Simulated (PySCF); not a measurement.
## Electronic structure of F$_{3}$GeH$_{5}$O$_{4}$Si$_{2}$ in real space

| atom | x (Å) | y (Å) | z (Å) |
| --- | --- | --- | --- |
| O | 3.3095 | 0.2562 | -1.4848 |
| Ge | 1.6277 | 0.4421 | -1.1524 |
| O | 1.4168 | -0.4832 | 0.3555 |
| Si | 0.3377 | -1.1048 | 1.3292 |
| F | 0.6608 | -0.6460 | 2.8134 |
| F | 0.4132 | -2.6883 | 1.3157 |
| O | -1.1928 | -0.7413 | 1.0188 |
| Si | -2.0816 | 0.3730 | 0.2665 |
| O | -3.4728 | -0.2453 | -0.2187 |
| F | -1.2110 | 0.8046 | -1.0311 |
| H | 3.8854 | 0.0441 | -0.7517 |
| H | 0.9098 | -0.2394 | -2.2667 |
| H | 1.2957 | 1.8613 | -0.8048 |
| H | -2.3074 | 1.5561 | 1.0505 |
| H | -3.5953 | -1.1617 | -0.4615 |

Geometry: GFN2-xTB.

All numbers below come from PBE0/6-31G*, SCF density, gas phase, non-relativistic (PySCF 2.14.0).

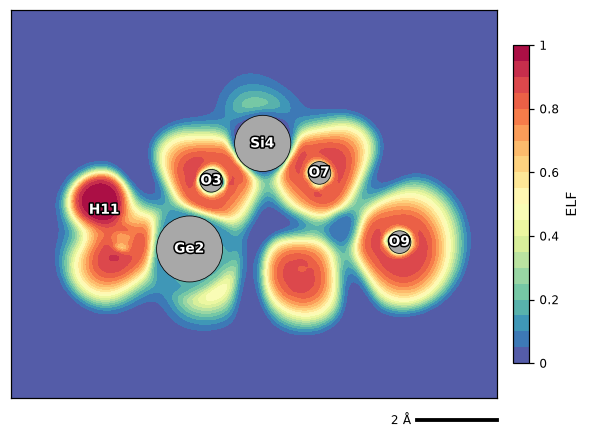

Figure 1. Electron localisation function on the plane of atoms Ge2, O3 and Si4. Grey discs cover the atomic cores.

Question: What do the fields say about this system?

Answer:
- The plane passes through Ge, O, Si and H nuclei.
- Si–O (1.58 Å): the ELF peaks at about 0.85 between the atoms: a polar covalent bond.
- Ge–O (1.78 Å): the ELF peaks at about 0.85 in the valence shell of O, 0.6 Å from its nucleus, and is about 0.25 at the midpoint.
- The ELF also peaks beside F10, O9, O1, O3 and O7, away from the bonds: lone-pair regions.

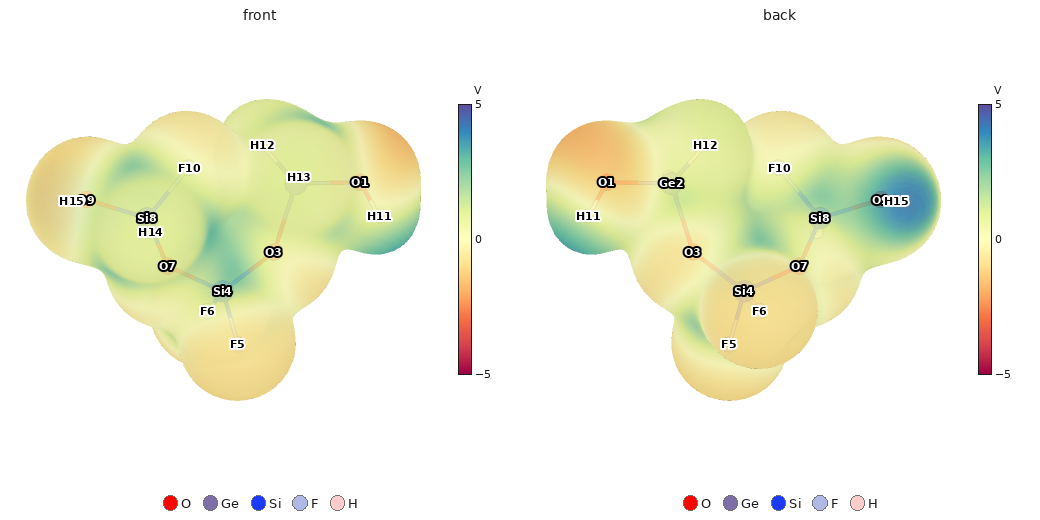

Figure 2. The molecular electrostatic potential painted on the density surface at 0.004 e/bohr³, seen from the front and from behind; the colour scale runs from red (negative) to blue (positive).

Question: Which sites attract a positive test charge, and which a negative one?

Answer: A positive charge is drawn to the negative regions and a negative charge to the positive ones. The most negative region (about −1.7 V) lies over O1, the most positive (about +4.0 V) over H15. O1 is the likeliest acceptor of a hydrogen bond.

The PBE0/6-31G* NMR shielding run behind this (15 atoms in its input) took 57 s of wall time on one thread of Arm Neoverse V1, with a peak memory of 1 GiB. The host was shared with other jobs.
